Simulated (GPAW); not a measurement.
# Ga K ELNES/XANES of GaFe3 (Fm-3m) from DFT

What does one-electron theory with a core hole give for the Ga K edge of GaFe3 (Fm-3m)?

Method: X-ray absorption from dipole matrix elements to empty bands, plane-wave PAW LDA, in GPAW 26.7.0.

## 1. The structure

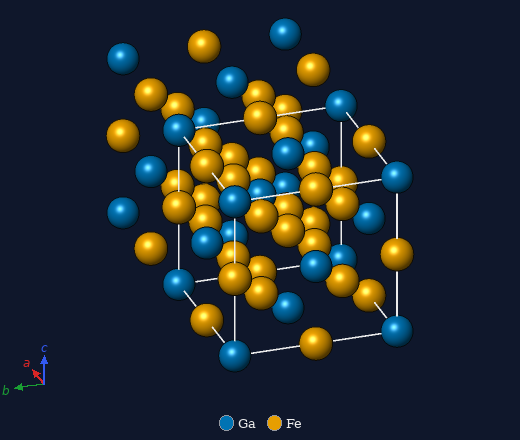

The starting structure, seen from a free direction (gallium blue, iron orange). 2×1×1 cells are drawn. This picture shows the conventional cell, with its axes. Some periodic images of atoms are drawn too.

## 2. The field without a hole

The ground state comes first: it tells whether the system has a gap, which decides how the excited electron is treated.

scf.py reads:

```python
import numpy as np
from ase import Atoms
from ase.parallel import parprint, paropen
from gpaw import GPAW, PW, FermiDirac, Mixer, MixerDif, setup_paths
from gpaw.test import gen
setup_paths.insert(0, '.')
gen('Ga', name='nch1s', xcname='LDA', corehole=(1, 0, 0), write_xml=True)
from gpaw.mpi import world
world.barrier()

atoms = Atoms('GaFe3',
    cell=[[0, 2.891594, 2.891594],
     [2.891594, 0, 2.891594],
     [2.891594, 2.891594, 0]],
    scaled_positions=[[0, 0, 0],
     [0.25, 0.25, 0.25],
     [0.75, 0.75, 0.75],
     [0.5, 0.5, 0.5]],
    magmoms=[0.0, 4.0, 4.0, 4.0],
    pbc=True)
atoms.calc = calc = GPAW(legacy_gpaw=True, mode=PW(430, force_complex_dtype=True), xc='LDA', setups={0: 'nch1s'},
    kpts={'size': (7, 7, 7), 'gamma': True}, occupations=FermiDirac(0.05),
    charge=0, mixer=MixerDif(0.05, 8, 50), maxiter=150,
    convergence={'density': 0.0001, 'eigenstates': 1e-6}, txt='scf.txt')
energy = atoms.get_potential_energy() + calc.get_reference_energy()
ef = calc.get_fermi_level()
out = dict(energy=energy, fermi=ef, forces=atoms.get_forces().tolist(), magmoms=atoms.get_magnetic_moments().tolist())
parprint(f'all-electron energy {energy:.4f} eV, Fermi level {ef:.4f} eV')
ev = np.array([[calc.get_eigenvalues(k, s) for k in range(len(calc.get_ibz_k_points()))] for s in range(calc.get_number_of_spins())])
out['homo'], out['lumo'], out['counts'] = ev[ev < ef].max(), ev[ev > ef].min(), sorted(set((ev < ef).sum((0, 2)).tolist()))
out['filled'] = (ev[:, 0] < ef).sum(1).tolist()
import json
with paropen('out.json', 'w') as f:
    json.dump(out, f)
```

On the command line:

```console
> OMP_NUM_THREADS=1 mpirun -n 4 gpaw python scf.py
```

Numbers of over 12 decimals in the logs are rounded to 6 here.

What it wrote:

```text
Input parameters:
  convergence: {density: 0.0001,
                eigenstates: 1e-06}
  kpts: {gamma: True,
         size: (7, 7, 7)}
  maxiter: 150
  mixer: {backend: pulay,
          beta: 0.05,
          method: difference,
          nmaxold: 8,
          weight: 50}
  mode: {ecut: 430.0,
         force_complex_dtype: True,
         name: pw}
  occupations: {fixmagmom: False,
                name: fermi-dirac,
                width: 0.05}
  setups: {0: nch1s}

Initialize ...

[... PAW data sets ...]

Reference energy: -156481.874208  # eV

Spin-polarized calculation.
Initial magnetic moment: 12.000000

[... convergence settings ...]
Symmetries present (total): 48
  [... symmetry matrices ...]

343 k-points: 7 x 7 x 7 Monkhorst-Pack grid
20 k-points in the irreducible part of the Brillouin zone
       k-points in crystal coordinates                weights
   0:     0.00000000    0.00000000    0.00000000          1/343
   1:     0.14285714    0.14285714    0.00000000          6/343
   2:     0.14285714    0.14285714    0.14285714          8/343
   3:     0.28571429    0.14285714    0.14285714         12/343
   4:     0.28571429    0.28571429    0.00000000          6/343
   5:     0.28571429    0.28571429    0.14285714         24/343
   6:     0.28571429    0.28571429    0.28571429          8/343
   7:     0.42857143   -0.28571429   -0.28571429         12/343
   8:     0.42857143    0.28571429   -0.42857143         48/343
   9:     0.42857143    0.28571429   -0.28571429         24/343
          ...
  19:     0.42857143    0.42857143    0.42857143          8/343

Wave functions: Plane wave expansion
  Cutoff energy: 430.000 eV
  Number of coefficients (min, max): 941, 990
  Pulay-stress correction: 0.000000 eV/Ang^3 (de/decut=0.000000)
  Using FFTW library
  Wavefunction extrapolation:
    Improved wavefunction reuse through dual PAW basis

Occupation numbers: Fermi-Dirac:
  width: 0.0500  # eV

Eigensolver
   Davidson(niter=2)

Densities:
  Coarse grid: 20*20*20 grid
  Fine grid: 40*40*40 grid
  Total Charge: 0.000000

Density mixing:
  Method: difference
  Backend: pulay
  Linear mixing parameter: 0.05
  old densities: 8
  Width of damping distribution: 1.1
  Damping of long wavelength oscillations: 50

[... Hamiltonian set-up ...]
Number of atoms: 4
Number of atomic orbitals: 31
Number of bands in calculation: 28
Number of valence electrons: 27
Bands to converge: occupied

... initialized

Initializing position-dependent things.

Density initialized from atomic densities
Creating initial wave functions:
  28 bands from LCAO basis set

                    Fe

                Fe

           Fe

       Ga

Atomic positions and initial magnetic moments

Positions:
   0 Ga     0.000000    0.000000    0.000000    ( 0.0000,  0.0000,  0.0000)
   1 Fe     1.445797    1.445797    1.445797    ( 0.0000,  0.0000,  4.0000)
   2 Fe     4.337391    4.337391    4.337391    ( 0.0000,  0.0000,  4.0000)
   3 Fe     2.891594    2.891594    2.891594    ( 0.0000,  0.0000,  4.0000)

Unit cell:
           periodic     x           y           z      points  spacing
  1. axis:    yes    0.000000    2.891594    2.891594    20     0.1669
  2. axis:    yes    2.891594    0.000000    2.891594    20     0.1669
  3. axis:    yes    2.891594    2.891594    0.000000    20     0.1669

  Lengths:   4.089331   4.089331   4.089331
  Angles:   60.000000  60.000000  60.000000

Effective grid spacing dv^(1/3) = 0.1822

iter:   1   -32.658334                   +12.0233
iter:   2   -33.768845   -0.64  -1.38    +9.0400
iter:   3   -34.017122   -1.44  -1.38    +6.8167
iter:   4   -34.067697   -1.55  -1.51    +6.2969
iter:   5   -34.056213   -2.32  -1.88    +6.2795
iter:   6   -34.121729   -2.58  -1.90    +6.2015
iter:   7   -34.086516   -1.90  -1.78    +6.1877
iter:   8   -34.062268   -3.03  -1.93    +6.1468
[...]
iter:  10   -34.059482c  -3.18  -2.04    +5.9576
iter:  11   -34.060112c  -3.56  -2.17    +5.9141
iter:  12   -34.064210c  -3.87  -2.26    +5.8815
iter:  13   -34.064351c  -4.48  -2.20    +5.8488
[...]
iter:  16   -34.050754c  -5.02  -2.39    +5.8209
iter:  17   -34.053545c  -3.28  -2.38    +5.9434
[...]
iter:  19   -34.059519   -2.85  -3.56    +6.1063
iter:  20   -34.059799   -4.08  -2.31    +6.1023
iter:  21   -34.055665c  -4.44  -2.30    +6.0913
[...]
iter:  24   -34.050539   -4.10  -2.35    +6.0831
[...]
iter:  34   -34.050356c  -6.59c -3.00    +6.0035
iter:  35   -34.050352c  -6.70c -3.06    +6.0014
iter:  36   -34.050278c  -6.65c -3.09    +6.0012
iter:  37   -34.050266c  -7.28c -3.13    +6.0009
[...]
iter:  41   -34.050217c  -5.90  -3.18    +5.9949
iter:  42   -34.050057c  -5.51  -3.26    +5.9955
iter:  43   -34.050100c  -7.05c -3.57    +5.9949
iter:  44   -34.049934c  -6.76c -3.44    +5.9941
iter:  45   -34.049914c  -5.21  -3.26    +5.9935
iter:  46   -34.049966c  -6.33c -4.16c   +5.9941

Converged after 46 iterations.

Dipole moment: (-0.000000, -0.000000, -0.000000) |e|*Ang

Total magnetic moment: (0.000000, 0.000000, 5.994091)
Local magnetic moments:
   0 Ga ( 0.000000,  0.000000, -0.066155)
   1 Fe ( 0.000000,  0.000000,  1.839666)
   2 Fe ( 0.000000,  0.000000,  1.839666)
   3 Fe ( 0.000000,  0.000000,  2.376469)

Energy contributions relative to reference atoms: (reference = -156481.874208)

Kinetic:        +38.797673
Potential:      -31.670587
External:        +0.000000
XC:             -41.574384
Entropy (-ST):   -0.025125
Local:           +0.409895
SIC:             +0.000000
--------------------------
Free energy:    -34.062529
Extrapolated:   -34.049966

Spin contamination: 0.191282 electrons
Showing only first 2 kpts
                      Up                     Down
 Kpt  Band  Eigenvalues  Occupancy  Eigenvalues  Occupancy
  0    11      8.63935    1.00000     10.36522    0.00000
  0    12      8.63935    1.00000     10.74418    0.00000
  0    13      8.63935    1.00000     10.74418    0.00000
  0    14      8.85849    0.99996     10.75579    0.00000

  1    11      8.36698    1.00000     10.07042    0.00000
  1    12      8.36698    1.00000     10.60292    0.00000
  1    13      8.37983    1.00000     10.73526    0.00000
  1    14      8.85090    0.99996     10.77928    0.00000

Fermi level: 9.35941

No gap
No difference between direct/indirect transitions

Forces in eV/Ang:
  0 Ga    0.00000    0.00000   -0.00000
  1 Fe   -0.00000    0.00000    0.00000
  2 Fe   -0.00000    0.00000    0.00000
  3 Fe    0.00000    0.00000    0.00000
Scalar-relativistic atomic LDA calculation for Ga (Gallium, Z=31)
Core hole in 1s state (1s occupation: 2.0)
600 radial gridpoints.
|------------------------------------------------|
|------------------------------------------------|
[... the atom generator's iteration count ...]

Energy contributions:
-------------------------
Kinetic:    +1972.184799
XC:           -72.597836
Potential:  -3840.247246
-------------------------
Total:      -1940.660283

state      eigenvalue         ekin         rmax
-----------------------------------------------
1s^2.0 :  -375.030000   481.718074        0.032
2s^2.0 :   -46.288952    91.904266        0.183
2p^6.0 :   -40.360200    89.727351        0.146
3s^2.0 :    -5.415739    20.699600        0.565
3p^6.0 :    -3.626001    18.420027        0.567
3d^10.0:    -0.713236    12.977628        0.531
4s^2.0 :    -0.336865     1.972734        1.883
4p^1.0 :    -0.100461     0.934904        2.519
-----------------------------------------------
(units: Bohr and Hartree)

Generating PAW setup
Kinetic energy of the core from tauc = 1987.57013619865
Cutoffs:
rc(s)=2.200
rc(p)=2.200
rc(d)=2.200
rc(vbar)=1.980
rc(comp)=2.200
rc(nct)=2.200

Kinetic energy of the core states: 1967.304428
Charge: 0.0
Core electrons: 28.0
Valence electrons: 3.0
Pseudo-core charge: 1.942142
Shape function alpha=2.066
Pseudo-electron charge 5.235165
state    eigenvalue         norm
--------------------------------
4s(2) :    -0.336865     1.140380
*s    :     0.663135
4p(1) :    -0.100461     1.012264
*p    :     0.899539
*d    :     0.000000
--------------------------------

Diagonalizing with gridspacing h=0.050

state   all-electron     PAW
-------------------------------
4s:      -0.336865    -0.337024
4p:      -0.100461    -0.100552
*d:                    0.030615
*f:                    0.065359
-------------------------------
all-electron energy -156515.9242 eV, Fermi level 9.3594 eV
```

The job ended after 29 s (4 MPI ranks of AMD EPYC 7R43, shared host; peak memory 0.24 GiB).

The mesh shows no gap, so the system is treated as a metal and the core electron is put at the Fermi level (neutral cell).

Site moments (μB): -0.07, 1.84, 1.84, 2.38.

## 3. Spectrum without a core hole, Ga atom 1

This cheap baseline ignores the attraction of the hole: it shows the absorber's empty states as they are in the ground state. The data set with a hole of occupation 0 only carries the core orbital.

The absorber has 8 Fe at 2.50 Å and 6 Fe at 2.89 Å (cube and octahedron, as in bcc, site symmetry m-3m).

xas.py reads:

```python
import numpy as np
from ase import Atoms
from ase.parallel import parprint, paropen
from gpaw import GPAW, PW, FermiDirac, Mixer, MixerDif, setup_paths
from gpaw.test import gen
setup_paths.insert(0, '.')
gen('Ga', name='nch1s', xcname='LDA', corehole=(1, 0, 0), write_xml=True)
from gpaw.mpi import world
world.barrier()

atoms = Atoms('GaFe3',
    cell=[[0, 2.891594, 2.891594],
     [2.891594, 0, 2.891594],
     [2.891594, 2.891594, 0]],
    scaled_positions=[[0, 0, 0],
     [0.25, 0.25, 0.25],
     [0.75, 0.75, 0.75],
     [0.5, 0.5, 0.5]],
    magmoms=[0.0, 4.0, 4.0, 4.0],
    pbc=True)
atoms.calc = calc = GPAW(legacy_gpaw=True, mode=PW(430, force_complex_dtype=True), xc='LDA', setups={0: 'nch1s'},
    kpts={'size': (10, 10, 10), 'gamma': True}, occupations=FermiDirac(0.1),
    charge=0, mixer=MixerDif(0.05, 8, 50), maxiter=150,
    convergence={'density': 0.0001, 'eigenstates': 1e-6}, txt='scf.txt')
energy = atoms.get_potential_energy() + calc.get_reference_energy()
ef = calc.get_fermi_level()
out = dict(energy=energy, fermi=ef, forces=atoms.get_forces().tolist(), magmoms=atoms.get_magnetic_moments().tolist())
parprint(f'all-electron energy {energy:.4f} eV, Fermi level {ef:.4f} eV')
ev = np.array([[calc.get_eigenvalues(k, s) for k in range(len(calc.get_ibz_k_points()))] for s in range(calc.get_number_of_spins())])
out['homo'], out['lumo'], out['counts'] = ev[ev < ef].max(), ev[ev > ef].min(), sorted(set((ev < ef).sum((0, 2)).tolist()))
out['filled'] = (ev[:, 0] < ef).sum(1).tolist()

from ase.units import Ha
from gpaw.xas import dipole_matrix_elements
nb = int(calc.get_number_of_electrons() / 2) + 47
top = nb
nscf = calc.fixed_density(kpts={'size': (6, 6, 6), 'gamma': True},
    convergence={'eigenstates': 1.0}, txt='nscf.txt')
nscf.diagonalize_full_hamiltonian(nbands=nb)
cell = atoms.cell.array
ops = [cell.T @ U.T @ np.linalg.inv(cell.T) for U in nscf.wfs.kd.symmetry.op_scc]
E = np.arange(-25, 34, 0.1)
fwhm = np.interp(E, [4, 25], [1.82, 3.5])
Y, X, zero, highest = 0, 0, 1e9, 1e9
for spin in range(nscf.get_number_of_spins()):
    wfs = nscf.wfs
    mine = wfs.bd.get_slice()  # this rank's bands
    A = dipole_matrix_elements(wfs.setups[0])
    eps = np.zeros((wfs.kd.nibzkpts, nb))
    d = np.zeros((3, A.shape[1], wfs.kd.nibzkpts, nb), complex)
    for kpt in wfs.kpt_u:
        if kpt.s == spin and 0 in kpt.P_ani:
            eps[kpt.k, mine] = kpt.eps_n * Ha
            d[:, :, kpt.k, mine] = (kpt.weight * wfs.nspins / 2) ** 0.5 * np.inner(A, kpt.P_ani[0])
    world.sum(eps)
    world.sum(d)
    T = np.einsum('amkn,bmkn->abkn', d, d.conj()).real
    T = sum(np.einsum('ai,ijkn,bj->abkn', R, T, R) for R in ops) / len(ops)
    empty = eps > ef
    zero, highest = min(zero, eps[empty].min()), min(highest, eps[:, top - 1].min())
    lines = [(eps, T, empty)] if spin == 0 else lines + [(eps, T, empty)]
for eps, T, empty in lines:
    f = np.einsum('aakn->akn', T).reshape(3, -1)
    x = eps.ravel() - zero
    w = np.interp(x, E, fwhm) / 2.35482
    g = np.exp(-0.5 * ((E[:, None] - x) / w) ** 2) / (w * (2 * np.pi) ** 0.5)
    Y = Y + (f * empty.ravel()) @ g.T
    X = X + (f * ~empty.ravel()) @ g.T
out.update(E=E.round(2).tolist(), xas=Y.tolist(), xes=X.tolist(), zero=zero, valid=highest - zero, nk=len(eps), nb=nb)
for i in range(0, len(E), 10):
    parprint(f'{E[i]:7.2f}', *(f'{v:10.3e}' for v in Y[:, i]))
import json
with paropen('out.json', 'w') as f:
    json.dump(out, f)
```

On the command line:

```console
> OMP_NUM_THREADS=1 mpirun -n 4 gpaw python xas.py
```

What it wrote:

```text
Input parameters:
  convergence: {density: 0.0001,
                eigenstates: 1e-06}
  kpts: {gamma: True,
         size: (10, 10, 10)}
  maxiter: 150
  mixer: {backend: pulay,
          beta: 0.05,
          method: difference,
          nmaxold: 8,
          weight: 50}
  mode: {ecut: 430.0,
         force_complex_dtype: True,
         name: pw}
  occupations: {fixmagmom: False,
                name: fermi-dirac,
[...]
4s:      -0.336865    -0.337024
4p:      -0.100461    -0.100552
*d:                    0.030615
*f:                    0.065359
-------------------------------
all-electron energy -156515.9202 eV, Fermi level 9.3899 eV
 -25.00 2.161e-236 2.161e-236 2.161e-236
 -24.00 1.431e-218 1.431e-218 1.431e-218
 -23.00 1.779e-201 1.779e-201 1.779e-201
 -22.00 4.148e-185 4.148e-185 4.148e-185
[...]
32.00  3.078e-07  3.078e-07  3.078e-07
  33.00  3.676e-07  3.676e-07  3.676e-07
[key lines of the parts left out:]
Converged after 57 iterations.
Dipole moment: (0.000000, 0.000000, 0.000000) |e|*Ang
Free energy:    -34.109749
Fermi level: 9.38987
```

The job ended after 46 s (4 MPI ranks; peak memory 0.37 GiB).

The Ga K spectrum, Ga atom 1, no core hole (energy from the lowest empty level; intensity scaled to a mean of 1 over the first 20 eV):

```csv
E (eV),intensity
-2.0,0.00
-0.5,0.11
1.0,0.42
2.5,0.58
4.0,0.55
5.5,0.57
7.0,1.20
8.5,1.33
10.0,1.53
11.5,1.24
13.0,1.15
14.5,1.33
16.0,1.07
17.5,1.14
19.0,1.01
20.5,0.72
22.0,0.74
23.5,0.71
25.0,0.66
26.5,0.81
28.0,1.00
29.5,0.99
31.0,0.96
```

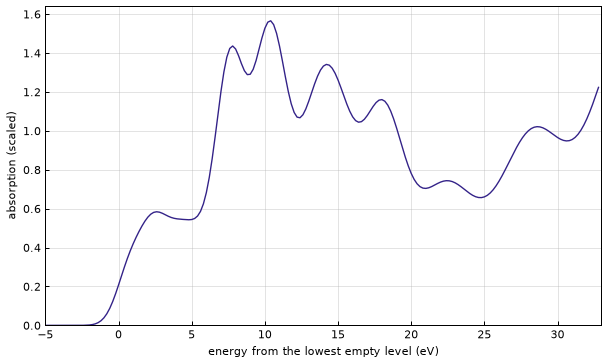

The Ga K edge, Ga atom 1, no core hole: main maxima at 7.8, 10.4 and 14.2 eV.

Main maxima below 30 eV (height): 2.6 eV (0.58), 7.8 eV (1.44), 10.4 eV (1.57), 14.2 eV (1.34), 18.0 eV (1.16), 22.4 eV (0.74) and 28.6 eV (1.02). A K edge sees empty p states on the absorber.

The same matrix elements for filled bands give the Ga K emission of Ga atom 1 (ground-state approximation; energy from the lowest empty level, largest value 1):

```csv
E (eV),emission
-24.0,0.00
-22.5,0.00
-21.0,0.00
-19.5,0.00
-18.0,0.00
-16.5,0.00
-15.0,0.00
-13.5,0.00
-12.0,0.00
-10.5,0.00
-9.0,0.02
-7.5,0.03
-6.0,0.29
-4.5,0.80
-3.0,1.00
-1.5,0.59
0.0,0.14
1.5,0.01
3.0,0.00
```

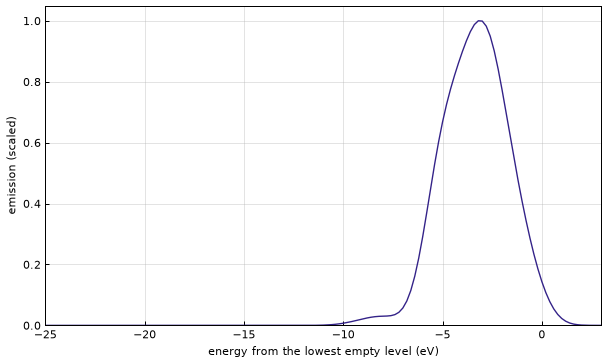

X-ray emission from the filled bands.

Emission maxima: -3.2 eV (1.00).

## 4. Reference energy of the supercell

The photon energy needs a difference of total energies, so the cell and mesh of the coming hole run are first run without a hole.

scf.py: that of step 2 with these lines changed.

```diff
@@ -10,14 +10,26 @@
 
-atoms = Atoms('GaFe3',
-    cell=[[0, 2.891594, 2.891594],
-     [2.891594, 0, 2.891594],
-     [2.891594, 2.891594, 0]],
+atoms = Atoms('Ga4Fe12',
+    cell=[[0, -5.783188, 0],
+     [-5.783188, 0, 0],
+     [0, 0, -5.783188]],
     scaled_positions=[[0, 0, 0],
+     [0.5, 0, 0.5],
+     [0, 0.5, 0.5],
+     [0.5, 0.5, 0],
+     [0.75, 0.75, 0.75],
+     [0.25, 0.75, 0.25],
+     [0.75, 0.25, 0.25],
+     [0.25, 0.25, 0.75],
      [0.25, 0.25, 0.25],
-     [0.75, 0.75, 0.75],
-     [0.5, 0.5, 0.5]],
-    magmoms=[0.0, 4.0, 4.0, 4.0],
+     [0.75, 0.25, 0.75],
+     [0.25, 0.75, 0.75],
+     [0.75, 0.75, 0.25],
+     [0.5, 0.5, 0.5],
+     [0, 0.5, 0],
+     [0.5, 0, 0],
+     [0, 0, 0.5]],
+    magmoms=[0.0, 0.0, 0.0, 0.0, 4.0, 4.0, 4.0, 4.0, 4.0, 4.0, 4.0, 4.0, 4.0, 4.0, 4.0, 4.0],
     pbc=True)
 atoms.calc = calc = GPAW(legacy_gpaw=True, mode=PW(430, force_complex_dtype=True), xc='LDA', setups={0: 'nch1s'},
-    kpts={'size': (7, 7, 7), 'gamma': True}, occupations=FermiDirac(0.05),
+    kpts={'size': (3, 3, 3), 'gamma': True}, occupations=FermiDirac(0.1),
     charge=0, mixer=MixerDif(0.05, 8, 50), maxiter=150,
```

On the command line:

```console
> OMP_NUM_THREADS=1 mpirun -n 4 gpaw python scf.py
```

What it wrote:

```text
Input parameters:
  convergence: {density: 0.0001,
                eigenstates: 1e-06}
  kpts: {gamma: True,
         size: (3, 3, 3)}
  maxiter: 150
  mixer: {backend: pulay,
          beta: 0.05,
          method: difference,
          nmaxold: 8,
          weight: 50}
  mode: {ecut: 430.0,
         force_complex_dtype: True,
         name: pw}
  occupations: {fixmagmom: False,
                name: fermi-dirac,
[...]
4s(2) :    -0.336865     1.140380
*s    :     0.663135
4p(1) :    -0.100461     1.012264
*p    :     0.899539
*d    :     0.000000
--------------------------------

Diagonalizing with gridspacing h=0.050

state   all-electron     PAW
-------------------------------
4s:      -0.336865    -0.337024
4p:      -0.100461    -0.100552
*d:                    0.030615
*f:                    0.065359
-------------------------------
all-electron energy -626063.7383 eV, Fermi level 9.3911 eV
[key lines of the parts left out:]
Converged after 57 iterations.
Dipole moment: (0.000000, 0.000000, 0.000000) |e|*Ang
Free energy:   -136.492445
Fermi level: 9.39111
```

Elapsed: 82 s, on 4 MPI ranks; peak memory 0.43 GiB; 5.5 min of CPU time.

Reference energy: -626063.738 eV with the cores included.

(Continued in part 2 of 2.)

[Banner, clock and machine lines of the logs are left out without a mark of their own.]

[Logs are printed without paths, hosts, clocks, repeated set-up lines and the standing remarks that a program may print on its own settings, such as how far it seeks lower states.]

[Hosts, paths, dates, database ids (printed as entryN), source tags and the programs' standing remarks are cut or masked in the printed files.]

[Lists of maxima count a maximum above −3 eV only where it reaches 4 % of the highest in the window and stands out from its surroundings by 2 % of it (1.5 % where it reaches 55 %); shoulders and weaker maxima are passed over, and of the rest the first, up to two pre-edge ones and the few strongest are named.]
